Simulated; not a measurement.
Consider NbAlAu in the AlB2 type, space group P-6m2.

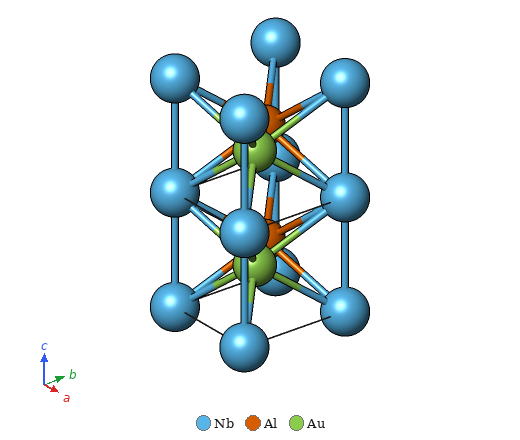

The structure (niobium blue, aluminium orange, gold green). 1×1×2 cells are drawn. Some periodic images of atoms are drawn too.

The structure is hexagonal, space group P-6m2 (No. 187). Conventional cell: a = 4.411 Å, b = 4.411 Å, c = 3.048 Å, α = 90.00°, β = 90.00°, γ = 120.00°. Nearest to Nb lie 6 Au at 2.97 Å and 6 Al at 2.97 Å and 2 Nb at 3.05 Å. Nearest to Al lie 3 Au at 2.55 Å and 6 Nb at 2.97 Å. Au has 3 Al at 2.55 Å and 6 Nb at 2.97 Å nearest. Farther neighbours are not listed.

```
Nb Al Au
1.0
     4.41103    0.00000    0.00000
    -2.20552    3.82006    0.00000
     0.00000    0.00000    3.04832
Nb Al Au
1 1 1
Cartesian
  0.0000 0.0000 0.0000
  0.0000 2.5467 1.5242
  2.2055 1.2734 1.5242
```

Computed with an electronic-structure code: DFT PBE, scalar-relativistic, plane waves, PAW; PAW set soft_1. Settings: cutoff 420 eV, 9×9×9 k-mesh, Methfessel-Paxton occupations, smearing width 0.2 eV, 12×12×16 scattering mesh, 3×3×3 q-mesh, PAW set soft 1. The resistivity is not converged: the component that moves most changes by 36 % between the two finest meshes at 300 K. No spin–orbit coupling, which matters for Au. The structure is a hand-built model.

Phonon-limited, linearised Boltzmann equation on a 12x12x16 mesh.

The structure was built from a prototype and need not be the compound's stable phase.

**Question.** Give the resistivity against temperature at this level of theory.

Above the Debye range the phonon population grows as T, and so does the scattering: the resistivity is close to linear in T. The resistivity is 54.6 μΩ cm at 300 K (along x), going as T^1.1 above 200 K; 72.6 μΩ cm at 300 K (along z), going as T^0.9 above 200 K.

Table of resistivity by temperature; values in μΩ cm:

```csv
temperature (K),along x,along z
20,0.157,0.239
50,3.54,5.54
77,8.93,13.2
100,13.9,20.0
150,24.5,34.4
200,34.7,47.9
300,54.6,72.6
400,74.2,94.6
600,113,132
800,152,162
```

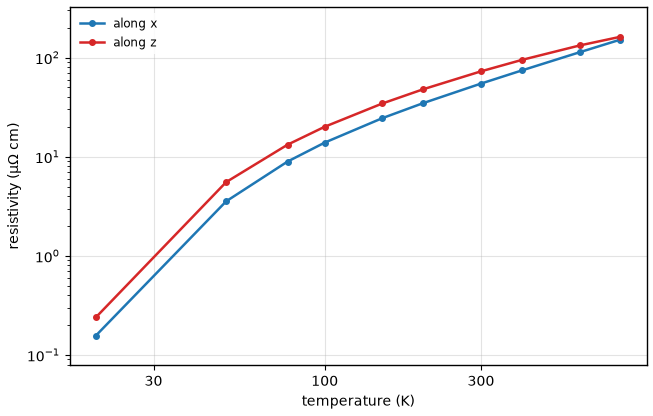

Resistivity, plotted against temperature.

Run time: 13 min on 4 threads of Arm Neoverse V2, shared host (DFPT phonons and electron-phonon coupling, PBE, NbAlAu, 3 atoms, k-mesh 9×9×9, cutoff 420 eV, q-mesh 3×3×3, dense mesh 12×12×16).

[Logs are printed without paths, hosts, clocks, repeated set-up lines and the standing remarks that a program may print on its own settings, such as how far it seeks lower states.]

[Hosts, paths, dates, database ids (printed as entryN), source tags and the programs' standing remarks are cut or masked in the printed files.]
